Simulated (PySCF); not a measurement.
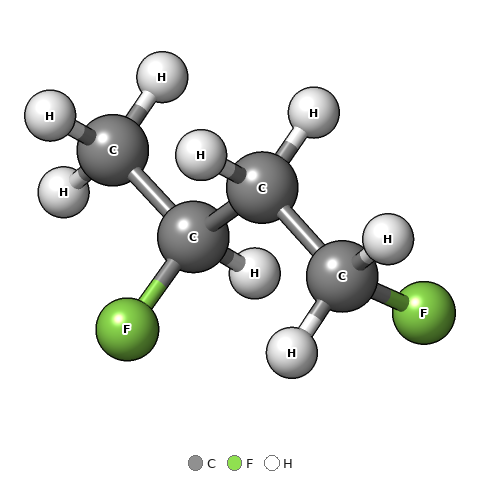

Geometry used (C₄H₈F₂, SMILES C[C@H](F)CCF).

Simulated rotational absorption lines between 18 and 26 GHz at 1.5 K: rigid rotor with the equilibrium constants and dipole of one optimised conformer (PBE0-D3(BJ)/def2-SVP, PySCF 2.14.0), commonest isotopes; no centrifugal distortion, hyperfine structure, internal rotation or nuclear-spin weights; lines within 1 MHz of each other are summed. Lines of different type are drawn apart.

Q: What are the rotational constants, and what kind of rotor is it?

A: Rotational constants A, B, C = 6.313, 2.028, 1.858 GHz; Ray's κ = −0.92, a near-prolate asymmetric top.

Q: Which dipole components drive the lines?

A:
|μa|, |μb|, |μc| = 0.66, 1.64, 1.09 D; b-type lines carry 65 % of the intensity in this range.

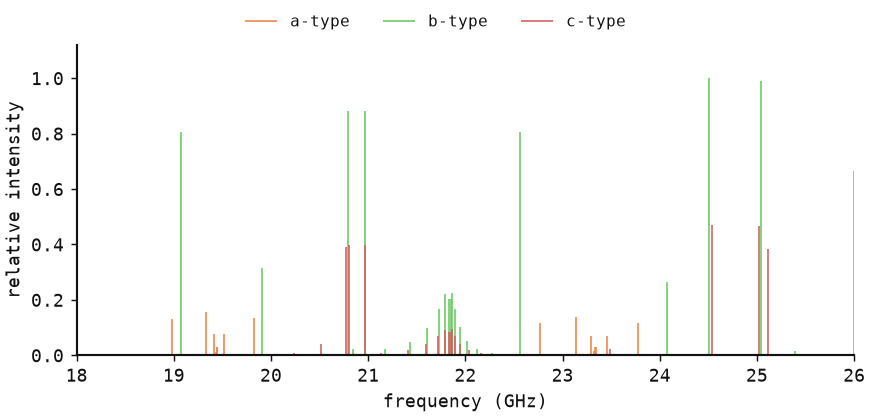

Caveats: coarse grid, loose stop and no frequency check, small forces are noise and the end may be a saddle.

Timing: the PBE0-D3(BJ)/def2-SVP geometry optimisation behind this (14 atoms in its input) needed 2.4 min on one thread (processor not recorded).
